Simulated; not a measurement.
# Where in k electrons pass: Σ3(111) grain boundary in fcc Al

Electrons pass Σ3(111) grain boundary in fcc Al along the stacking direction (PBE). Each point is one wave vector in the plane, which is kept on the way through; one spin is counted, at the Fermi level. The mesh has 26 × 26 points.

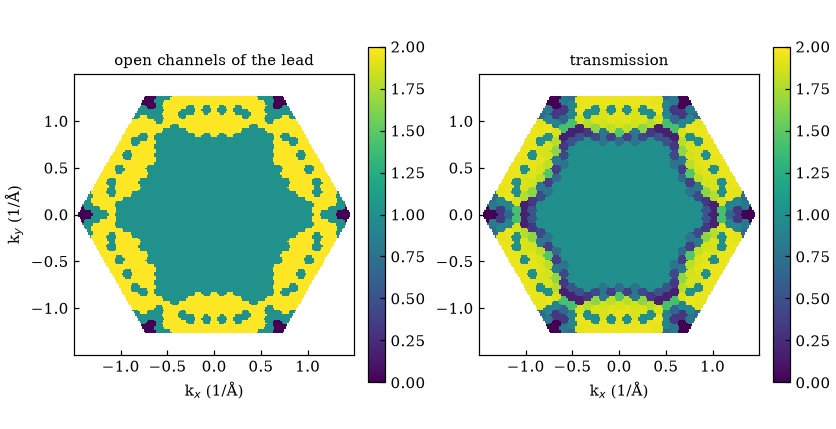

Averaged over the zone the lead offers 1.36 channels a cell and 1.2 pass, 85 %.

Unless a measurement is named, the values are calculated.

Run time: 20 s on 8 threads of Arm Neoverse N1, shared host (SCF and transmission, PBE, Al, 19 atoms, k-mesh 10×10×1, cutoff 420 eV).
